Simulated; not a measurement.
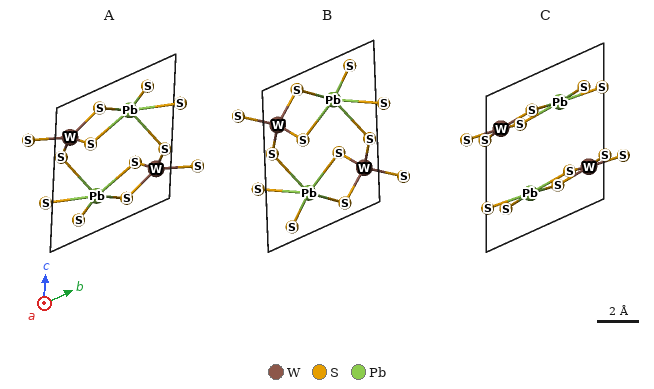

3 geometries from one relaxation of crystalline PbWS₄ (a generated structure, set up in I4_1/a), in shuffled order. Style: ball-and-stick. Shown: the cell of the calculation, along the a axis.

The start is a swapped structure.

Method: DFT, PAW plane waves, r2SCAN. Set-up: plane-wave cutoff 500 eV; k-point mesh 4 × 4 × 4; occupations gaussian; smearing width 0.1592 eV; no spin polarisation; cell and atoms relaxed; force threshold 0.03 eV/Å; at most 40 steps.

Put them in the order of the run, from the start to the converged end.

C, A, B. They are steps 0, 4, 11, at +14.303 eV per cell of the calculation, +3.242 eV per cell of the calculation relative to the last. The largest moves relative to the cell, 1.01 Å, are those of S atoms. Pb and W stay in place. The volume changes by −5.1 %, with a = b 6.441 → 6.116 Å (−5.0 %), c 8.433 → 8.629 Å (+2.3 %), α 67.5° → 69.2°, β 67.5° → 69.2°. Near-neighbour distances that change, for instance: Pb–S 3.767 → 3.029 Å, S–S 2.917 → 3.530 Å, Pb–S 2.668 → 2.909 Å, S–W 2.053 → 2.184 Å. New bonds form: Pb–S (3.77 → 3.03 Å). Bond angles that change, for instance: S–W–S 168.9° → 112.8°, S–Pb–S 171.5° → 130.9°, W–S–Pb 149.2° → 115.5°. The space group stays I4_1/a (No. 88). Over 10 accepted moves (11 points after the start) the energy falls by 14.303 eV per cell of the calculation. With the target pressure of 5 GPa, the enthalpy E + pV changes by −14.775 eV per cell of the calculation. Largest force component: 6 eV/Å at the start, 0.0025 eV/Å at the end. Pressure: 23.53 GPa at the start and 4.98 GPa at the end. The SCF was repeated once at an unchanged geometry on a basis and grid sized afresh for the cell, which shifted the energy by 1.6 meV per cell of the calculation at most.

The run behind this (12 atoms in its input) took 12 min on 2 threads of Arm Neoverse N1, with a peak memory of 1.5 GiB. Command: `dft run input.yaml --threads 2 --pin off --max-ram 2560MiB --backend cpu --events-out ev --progress --plain --runs-dir out`. The host was shared, so the time is rough. The program was a development build.
